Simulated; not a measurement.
Frequency calculation, with input and output: Si2H6

System: Si2H6, SMILES [SiH3][SiH3].
Method: B3LYP/6-31G*, RKS.

The geometry was optimised with B3LYP/6-31G*. Figures and captions count atoms from 1; the log counts them from 0 in places.

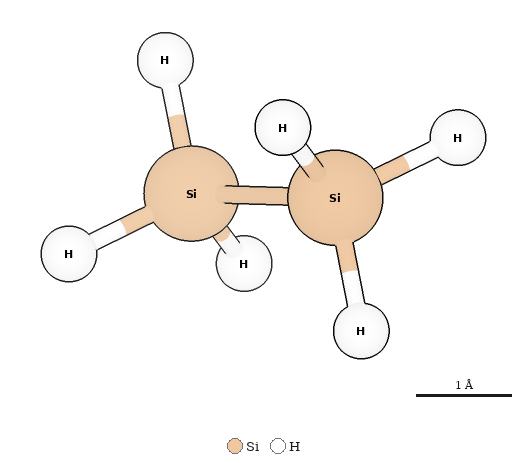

*The structure (ball-and-stick view, seen at a tilt).*

Bond lengths as drawn: H–Si 1.49 Å and Si–Si 2.35 Å.

**Input file**
```yaml
crystal:
  periodic: [false, false, false]
  atoms:
    - {symbol: Si, position_ang: [-0.342261, 0.492728, -1.009983]}
    - {symbol: Si, position_ang: [0.365285, -0.506954, 0.996058]}
    - {symbol: H, position_ang: [0.827971, 0.953913, -1.807114]}
    - {symbol: H, position_ang: [-1.116834, -0.476227, -1.833824]}
    - {symbol: H, position_ang: [-1.211365, 1.669383, -0.731248]}
    - {symbol: H, position_ang: [1.142465, 0.461085, 1.818519]}
    - {symbol: H, position_ang: [1.231901, -1.685434, 0.717290]}
    - {symbol: H, position_ang: [-0.805062, -0.965394, 1.794602]}
basis:
  gaussian: {orbitals: "6-31G*"}
hamiltonian: {xc: {name: B3LYP}}
phonons: {temperatures: {t_min: 298.15, t_max: 298.15, t_step: 1}}
```

Hardware: 1 thread of Arm Neoverse V1, 24 GiB of memory available, shared host.

Command:
```bash
dft run molecule.yaml --threads 1 --pin off --max-ram 3480MiB --events-out events.jsonl --progress --plain --runs-dir runs
```

**Log**
```
Functional definition: B3LYP
  name "B3LYP"
  parameter a0 = 0.2
  parameter ax = 0.72
  parameter ac = 0.81
  exchange = (1 - a0 - ax)*slater_x + ax*b88_x + a0*exact_x
  correlation = (1 - ac)*vwn_rpa_c + ac*lyp_c
553 factors; integrals over basis functions are off by at most 5.2e-4 eV
mean field evaluation 1: about -15852.4758 eV, gradient 9.4e0 eV
mean field evaluation 2: about -15852.8206 eV, gradient 3.7e0 eV
mean field evaluation 4: about -15852.8761 eV, gradient 1.5e-1 eV
mean field evaluation 8: about -15852.8835 eV, gradient 5.2e-4 eV
mean field -15852.88353660 eV, -582.5827244997 hartree, gradient 1.8e-5 eV, S^2 0.000000; 0 other end points of the search recorded, 0 dependent functions left out
the calculation of the forces begins
reference -15852.88377645 eV, -582.5827333139 hartree; 17, 17 occupied and 33, 33 virtual orbitals, 553 factors
these checks for a lower state are left out or cut short: stability, starts, cluster_reference, orbital_swaps, neighbouring_geometries, increment
553 factors; integrals over basis functions are off by at most 5.2e-4 eV
mean field evaluation 16: about -15852.8835 eV, gradient 9.7e-5 eV
mean field -15852.88345123 eV, -582.5827213623 hartree, gradient 2.5e-6 eV, S^2 0.000000; 0 other end points of the search recorded, 0 dependent functions left out
[... from here on the field's lines of each further geometry are left out, up to the last ...]
the calculation of the forces begins
reference -15852.88376937 eV, -582.5827330537 hartree; 17, 17 occupied and 33, 33 virtual orbitals, 553 factors
these checks for a lower state are left out or cut short: stability, starts, cluster_reference, orbital_swaps, neighbouring_geometries, increment
553 factors; integrals over basis functions are off by at most 5.2e-4 eV
mean field -15852.88352888 eV, -582.5827242158 hartree, gradient 2.9e-6 eV, S^2 0.000000; 0 other end points of the search recorded, 0 dependent functions left out
the calculation of the forces begins
reference -15852.88376873 eV, -582.5827330302 hartree; 17, 17 occupied and 33, 33 virtual orbitals, 553 factors
Total energy: -15852.88377645 eV, -582.5827333139 hartree
Atom 0 at    -0.342261     0.492728    -1.009983 Å, force     0.000558    -0.000836     0.001684 eV/Å
Atom 1 at     0.365285    -0.506954     0.996058 Å, force    -0.000558     0.000844    -0.001681 eV/Å
Atom 2 at     0.827971     0.953913    -1.807114 Å, force     0.000525     0.000098    -0.000359 eV/Å
Atom 3 at    -1.116834    -0.476227    -1.833824 Å, force    -0.000410    -0.000397    -0.000300 eV/Å
Atom 4 at    -1.211365     1.669383    -0.731248 Å, force    -0.000292     0.000556     0.000134 eV/Å
Atom 5 at     1.142465     0.461085     1.818519 Å, force     0.000248     0.000452     0.000383 eV/Å
Atom 6 at     1.231901    -1.685434     0.717290 Å, force     0.000447    -0.000446    -0.000133 eV/Å
Atom 7 at    -0.805062    -0.965394     1.794602 Å, force    -0.000518    -0.000270     0.000271 eV/Å
Dipole moment:     0.000000    -0.000000    -0.000000 e Å
Vibrations: 129.02 379.80 379.81 432.37 637.63 637.64 855.16 929.90 942.67 942.67 956.96 956.97 2227.88 2237.71 2240.16 2240.18 2250.44 2250.46 cm⁻¹, zero-point energy 1.340729 eV
```

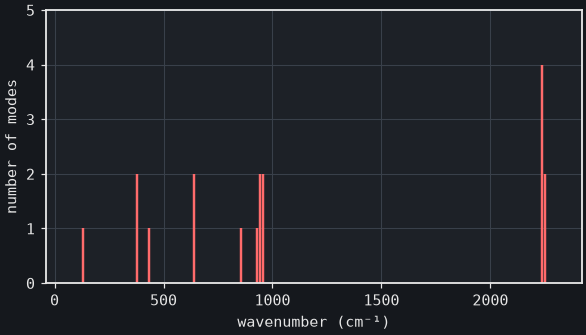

*Harmonic vibrational wavenumbers from the force constants; neighbouring modes closer than 10 cm⁻¹ are counted in one stick.*

18 modes from 129 to 2250 cm⁻¹, none imaginary.

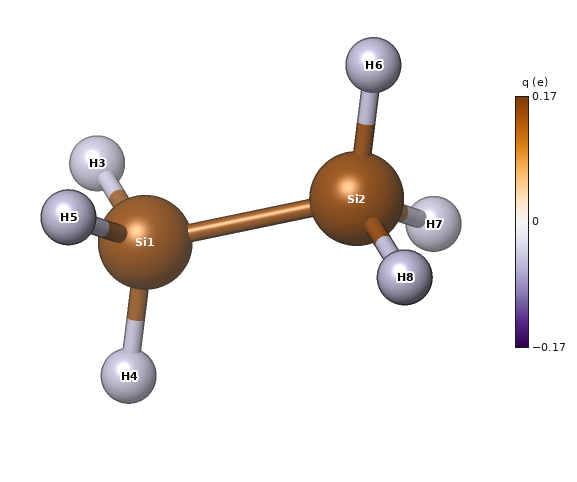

*Mulliken charges, as the colour of each atom (ball-and-stick view, seen at a tilt; atoms are numbered from 1 in the order of the input).*

By element: Si +0.16 and H −0.05 e.

**Summary**

| quantity | value |
| --- | --- |
| outcome | converged |
| total energy | −582.582733 hartree |
| basis functions | 50 |
| largest force | 0.002 eV/Å |
| zero-point energy | 0.049271 hartree |
| dipole moment | 0.00 D |
| wavenumbers, lowest and highest | 129 and 2250 cm⁻¹ |
| wall time | 28 s |
| peak memory | 0.099 GiB |
